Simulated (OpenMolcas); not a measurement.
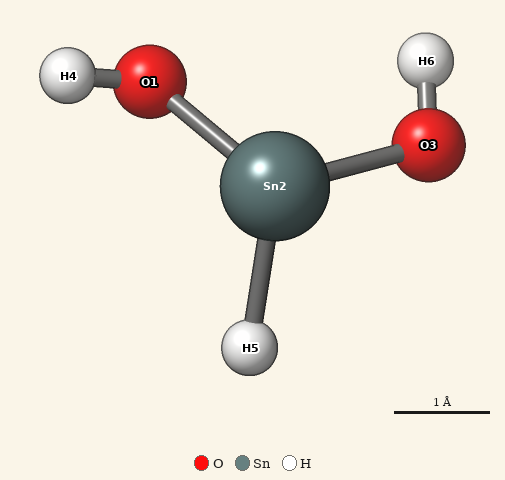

**Figure 1.** The input geometry (ball-and-stick view, seen at a tilt; atoms are numbered from 1 in the order of the input). Sticks mark near contacts. Bond lengths as drawn: H–O 0.96 Å, H–Sn 1.75 Å and O–Sn 1.96 to 1.98 Å.

SnH₃O₂: single-point calculation (part 1 of 4)

The run: single-point calculation of SnH₃O₂, multiplicity 4, SMILES [OH][SnH][OH]. Method and program: HF/3-21G, UHF (OpenMolcas 26.06).

The geometry is that of the parent species in another charge or spin state. The geometry comes from this level: PBE0-D4/def2-TZVP.

## Input
```
&GATEWAY
BasLib
$CurrDir
Coord
6
angstrom
O       -1.248300      -0.684700      -0.233400
Sn       0.417000       0.302500      -0.639600
O        1.413900      -0.038300       1.016700
H       -1.852000      -0.783400      -0.973600
H        0.128600       2.026100      -0.624300
H        1.182700      -0.886000       1.408100
Basis
3-21G
Group
NoSym
&SEWARD
&SCF
UHF
Spin
4
Thresholds
1e-10 1e-07 1e-07 1e-05
PrOrbitals
0
```

Hardware: 1 thread of Arm Neoverse V1, 24 GiB of memory available, shared host.

Launch command:
```bash
export MOLCAS_MEM=1860
pymolcas job.input > job.log
```

## What the program printed
```
--- Start Module: gateway ---

                                              &GATEWAY

                       available to each process: 1.9 GB of memory, 1 thread

 Basis Set     1 Label: O.3-21G
 Basis set is read from library:.
 basistype.tbl is not found

 Basis Set     2 Label: SN.3-21G
 Basis set is read from library:.
 basistype.tbl is not found

 Basis Set     3 Label: O.3-21G
 Basis set is read from library:.
 basistype.tbl is not found

 Basis Set     4 Label: H.3-21G
 Basis set is read from library:.
 basistype.tbl is not found

++    Symmetry information:
      ---------------------

                    Character Table for C1

                             E
                    a        1  x, y, xy, Rz, z, xz, Ry, yz, Rx, I
--

++    Basis set information:
      ----------------------

      Basis set label: O.3-21G.........

      Electronic valence basis set:
      ------------------
      Associated Effective Charge   8.000000 au
      Associated Actual Charge      8.000000 au
      Nuclear Model: Point charge

      Shell  nPrim  nBasis  Cartesian Spherical Contaminant
         s       6       3        X
         p       3       2        X

      Basis set label: SN.3-21G.........

      Electronic valence basis set:
      ------------------
      Associated Effective Charge  50.000000 au
      Associated Actual Charge     50.000000 au
      Nuclear Model: Point charge

      Shell  nPrim  nBasis  Cartesian Spherical Contaminant
         s      15       6        X
         p      12       5        X
         d       6       2                 X

      Basis set label: O.3-21G.........

      Electronic valence basis set:
      ------------------
      Associated Effective Charge   8.000000 au
      Associated Actual Charge      8.000000 au
      Nuclear Model: Point charge

      Shell  nPrim  nBasis  Cartesian Spherical Contaminant
         s       6       3        X
         p       3       2        X

      Basis set label: H.3-21G.........

      Electronic valence basis set:
      ------------------
      Associated Effective Charge   1.000000 au
      Associated Actual Charge      1.000000 au
      Nuclear Model: Point charge

      Shell  nPrim  nBasis  Cartesian Spherical Contaminant
         s       3       2        X
--

++    Molecular structure info:
      -------------------------

                    ************************************************
                    **** Cartesian Coordinates / bohr, angstrom ****
                    ************************************************

     Center  Label                x              y              z                     x              y              z
        1      O1              -2.358945      -1.293895      -0.441062             -1.248300      -0.684700      -0.233400
        2      SN2              0.788016       0.571642      -1.208669              0.417000       0.302500      -0.639600
        3      O3               2.671884      -0.072377       1.921285              1.413900      -0.038300       1.016700
        4      H4              -3.499773      -1.480411      -1.839837             -1.852000      -0.783400      -0.973600
        5      H5               0.243019       3.828774      -1.179756              0.128600       2.026100      -0.624300
        6      H6               2.234979      -1.674297       2.660923              1.182700      -0.886000       1.408100

                    ***************************************
                    *    InterNuclear Distances / bohr    *
                    ***************************************

               1 O1            2 SN2           3 O3            4 H4            5 H5            6 H6
    1 O1       0.000000
    2 SN2      3.738023        0.000000
    3 O3       5.690521        3.709491        0.000000
    4 H4       1.814621        4.795251        7.363284        0.000000
    5 H5       5.792895        3.302539        5.543899        6.529291        0.000000
    6 H6       5.556182        4.702307        1.817719        7.292586        7.000180        0.000000

                    *******************************************
                    *    InterNuclear Distances / angstrom    *
                    *******************************************

               1 O1            2 SN2           3 O3            4 H4            5 H5            6 H6
    1 O1       0.000000
    2 SN2      1.978076        0.000000
    3 O3       3.011294        1.962978        0.000000
    4 H4       0.960256        2.537537        3.896482        0.000000
    5 H5       3.065468        1.747629        2.933705        3.455152        0.000000
    6 H6       2.940205        2.488354        0.961895        3.859071        3.704336        0.000000
--

            Nuclear Potential Energy            276.87986913 au

--- Stop Module: gateway /rc=_RC_ALL_IS_WELL_ ---

--- Start Module: seward ---

                                              &SEWARD

                       available to each process: 1.9 GB of memory, 1 thread

               SEWARD will generate:
                  Multipole Moment integrals up to order  2
                  Kinetic Energy integrals
                  Nuclear Attraction integrals (point charge)
                  One-Electron Hamiltonian integrals
                  Velocity integrals
                  Orbital angular momentum around (  0.6356   0.3058  -0.7850 )
                  Velocity quadrupole around (  0.6356   0.3058  -0.7850 )
                  Two-Electron Repulsion integrals

                   Integrals are discarded if absolute value <: 1.00E-14
                   Integral cutoff threshold is set to       <: 1.00E-16

            Nuclear Potential Energy            276.87986913 au

      Basis set specifications :
      Symmetry species         a
      Basis functions           55

--- Stop Module: seward /rc=_RC_ALL_IS_WELL_ ---

--- Start Module: scf ---

                                                &SCF

                       available to each process: 1.9 GB of memory, 1 thread

++    Input section:
      --------------

      Header of the integral files:

      Cartesian coordinates in angstrom:
      -----------------------------------------------------
      No.  Label        X            Y            Z
      -----------------------------------------------------
       1   O1        -1.24830000  -0.68470000  -0.23340000
       2   SN2        0.41700000   0.30250000  -0.63960000
       3   O3         1.41390000  -0.03830000   1.01670000
       4   H4        -1.85200000  -0.78340000  -0.97360000
       5   H5         0.12860000   2.02610000  -0.62430000
       6   H6         1.18270000  -0.88600000   1.40810000
      -----------------------------------------------------
      Nuclear repulsion energy =  276.87986913
--

++    Orbital specifications:
      -----------------------

      Symmetry species               1
                                     a
      Frozen orbitals                0
      Start temperature = 0.500
      End temperature   = 0.010
      Temperature Factor= 0.460
      Deleted orbitals               0
      Total number of orbitals      55
      Number of basis functions     55
--

      Molecular charge                           0.000

++    Optimization specifications:
      ----------------------------

      SCF Algorithm: Conventional USCF
      D(i)-D(i-1) density differences are used
      Number of density matrices in core                 5
      Maximum number of NDDO SCF iterations            400
      Maximum number of HF SCF iterations              400
      Threshold for SCF energy change             1.00E-10
      Threshold for density matrix                1.00E-07
      Threshold for Fock matrix                   1.00E-07
      Threshold for linear dependence             1.00E-09
      Threshold at which DIIS is turned on        1.50E-01
      Maximum depth in the DIIS procedure                5
      Maximum depth in the BFGS Hessian update          30
      Threshold at which QNR/C2DIIS is turned on  7.50E-02
      Threshold for Norm(delta) (QNR/C2DIIS)      1.00E-05
      All orbitals punched on: UHFORB
--

      Input vectors read from INPORB
      Orbital file label: *Guess orbitals

++ Convergence information
                               UHF SCF        iterations: Energy and convergence statistics

Iter     Tot. SCF        One-elec.       Two-elec.     Energy      Max Dij or  Max Fij      DNorm      TNorm      AccCon     Time
         Energy          Energy          Energy        Change      Delta Norm                                                in Sec.

 The total and one-electron energies are shifted by a value of      6000. a.u.

   1  -141.498459865 -2995.788074889  2577.409745891   0.00E+00    1.47E-01*   2.07E+01*    1.64E+01   5.82E+02   None         0.
   2  -144.395302710 -3039.627646714  2618.352474870  -2.90E+00*   1.54E-01*   1.05E-01*    4.63E+00   5.87E+02   EDIIS        0.
   3  -145.958503352 -3030.010185743  2607.171813258  -1.56E+00*   2.87E-01*   1.04E-01*    3.68E+00   5.85E+02   EDIIS        0.
   4  -146.290714650 -3032.279336299  2609.108752515  -3.32E-01*   3.29E-01*   1.55E-01*    2.45E+00   5.86E+02   EDIIS        0.
   5  -146.393379942 -3033.111690486  2609.838441411  -1.03E-01*   2.44E-01*   1.55E-01*    1.98E+00   5.85E+02   EDIIS        0.
   6  -146.589549865 -3032.116168722  2608.646749724  -1.96E-01*   2.35E-01*   1.88E-01*    1.74E+00   5.86E+02   EDIIS        0.
   7  -146.644701260 -3033.194186906  2609.669616513  -5.52E-02*   4.39E-01*   8.22E-02*    1.15E+00   5.86E+02   EDIIS        0.
   8  -146.672285142 -3032.736540603  2609.184386327  -2.76E-02*   1.37E-01*   1.55E-01*    6.10E-01   5.86E+02   EDIIS        0.
   9  -146.691709103 -3033.124654132  2609.553075895  -1.94E-02*   2.22E-01*   4.69E-02*    6.35E-01   5.86E+02   EDIIS        0.
  10  -146.701179549 -3032.979918362  2609.398869679  -9.47E-03*   9.30E-02*   5.34E-02*    3.37E-01   5.86E+02   EDIIS        0.

       Fermi aufbau procedure completed!
      nOcc(alpha)=   36
      nOcc(beta) =   33

  11  -146.705960575 -3033.004812394  2609.418982686  -4.78E-03*   7.28E-02*   1.12E-02*    3.26E-01   5.86E+02   c2DIIS       0.
  12  -146.708099831 -3033.014577660  2609.426608695  -2.14E-03*   8.84E-02*   8.14E-03*    2.16E-01   5.86E+02   QNRc2DIIS    0.
  13  -146.709368814 -3032.986774814  2609.397536866  -1.27E-03*   3.27E-01*   6.80E-03*    1.75E-01   5.86E+02   QNRc2DIIS    0.
  14  -146.711094767 -3032.981873965  2609.390910065  -1.73E-03*   4.34E-02*   7.15E-03*    6.63E-01   5.86E+02   QNRc2DIIS    0.
  15  -146.711417689 -3032.964296279  2609.373009456  -3.23E-04*   9.31E-02*   3.28E-03*    5.96E-02   5.86E+02   QNRc2DIIS    0.
  16  -146.711698594 -3032.978434951  2609.386867223  -2.81E-04*   3.71E-02*   2.50E-03*    1.84E-01   5.86E+02   QNRc2DIIS    0.
  17  -146.711771280 -3032.971985069  2609.380344655  -7.27E-05*   9.07E-02*   2.36E-03*    7.36E-02   5.86E+02   QNRc2DIIS    0.
  18  -146.711954381 -3032.985759928  2609.393936413  -1.83E-04*   5.88E-02*   1.39E-03*    1.17E-01   5.86E+02   QNRc2DIIS    0.
  19  -146.712039367 -3032.971637100  2609.379728599  -8.50E-05*   7.72E-02*   1.14E-03*    5.70E-02   5.86E+02   QNRc2DIIS    0.
  20  -146.712118886 -3032.974234611  2609.382246591  -7.95E-05*   1.81E-02*   9.12E-04*    8.54E-02   5.86E+02   QNRc2DIIS    0.
  21  -146.712133388 -3032.963039423  2609.371036902  -1.45E-05*   9.41E-03*   2.54E-04*    4.33E-02   5.86E+02   QNRc2DIIS    0.
  22  -146.712137463 -3032.961519224  2609.369512627  -4.08E-06*   2.94E-03*   9.96E-05*    1.54E-02   5.86E+02   QNRc2DIIS    0.
  23  -146.712137954 -3032.962036066  2609.370028978  -4.91E-07*   1.86E-03*   6.52E-05*    6.25E-03   5.86E+02   QNRc2DIIS    0.
  24  -146.712138135 -3032.961560728  2609.369553459  -1.81E-07*   7.05E-04*   2.64E-05*    3.80E-03   5.86E+02   QNRc2DIIS    0.
  25  -146.712138168 -3032.961449318  2609.369442016  -3.25E-08*   2.52E-04*   1.34E-05*    1.40E-03   5.86E+02   QNRc2DIIS    0.
  26  -146.712138173 -3032.961420004  2609.369412698  -4.96E-09*   7.41E-05*   2.84E-06*    5.07E-04   5.86E+02   QNRc2DIIS    0.
  27  -146.712138173 -3032.961513824  2609.369506518  -4.81E-10*   2.39E-05*   1.41E-06*    1.49E-04   5.86E+02   QNRc2DIIS    0.
  28  -146.712138173 -3032.961534387  2609.369527080  -9.46E-11    1.81E-05*   9.90E-07*    5.32E-05   5.86E+02   QNRc2DIIS    0.
  29  -146.712138173 -3032.961554199  2609.369546892  -2.18E-11    4.93E-06    5.40E-07*    3.94E-05   5.86E+02   QNRc2DIIS    0.
  30  -146.712138173 -3032.961553615  2609.369546308   2.73E-12*   2.88E-06    2.95E-07*    8.31E-06   5.86E+02   QNRc2DIIS    0.
  31  -146.712138173 -3032.961552890  2609.369545583  -1.00E-11    1.32E-06    1.15E-07*    4.57E-06   5.86E+02   QNRc2DIIS    0.
  32  -146.712138173 -3032.961552859  2609.369545552   3.64E-12*   5.05E-07    2.98E-08     1.83E-06   5.86E+02   QNRc2DIIS    0.
  33  -146.712138173 -3032.961553032  2609.369545726   1.18E-11*   2.13E-07    8.08E-09     6.82E-07   5.86E+02   QNRc2DIIS    0.
  34  -146.712138173 -3032.961552941  2609.369545634  -1.46E-11    2.46E-08    3.25E-09     3.41E-07   5.86E+02   QNRc2DIIS    0.

       Convergence after  34 Iterations
--

 *****************************************************************************************************************************
 *                                             SCF/KS-DFT Program, Final results                                             *
 *                                                       Final Results                                                       *
 *****************************************************************************************************************************

::    Total SCF energy                              -6146.7121381734
      One-electron energy                           -9032.9615529410
      Two-electron energy                            2609.3695456341
      Nuclear repulsion energy                        276.8798691335
      Kinetic energy (interpolated)                  6160.3279029340
      Virial theorem                                    0.9977897662
      Total spin, S(S+1)                                3.7588349405
      Total spin, S                                     1.5022075168
      Max non-diagonal density matrix element           0.0000000090
      Max non-diagonal Fock matrix element              0.0000000009

      No orbitals printed
      No orbitals printed

++    Molecular charges:
      ------------------

      Mulliken charges per centre
      ---------------------------

                            O1                      SN2                     O3                      H4                      H5                      H6
                     alpha        beta       alpha        beta       alpha        beta       alpha        beta       alpha        beta       alpha        beta
      Total        4.6787      3.6126     25.5417     23.9085      4.4554      4.3579      0.3442      0.2732      0.6602      0.5215      0.3198      0.3263
      Total              8.2913                 49.4502                  8.8133                  0.6174                  1.1817                  0.6461

      Charge           -0.2913                  0.5498                 -0.8133                  0.3826                 -0.1817                  0.3539

      Total electronic charge=   69.000000

      Total            charge=   -0.000000
--

++    Molecular orbitals:
      -------------------

      Title: Natural orbitals

      Molecular orbitals for symmetry species 1: a

          Some orbital energies have been scaled by powers of 10, the power is written right after the orbital index

          Orbital            1 (1)     2         3         4         5         6         7         8         9        10
          Energy         -103.4880 -156.2230 -145.3687 -145.3685 -145.3684  -31.5316  -26.9068  -26.9047  -26.9027  -19.0671
          Occ. No.          2.0000    2.0000    2.0000    2.0000    2.0000    2.0000    2.0000    2.0000    2.0000    2.0000
```

Cost: the OpenMolcas run behind this (6 atoms in its input) took 4.2 s of wall time on one thread of Arm Neoverse V1. The machine was shared, so the time is rough.
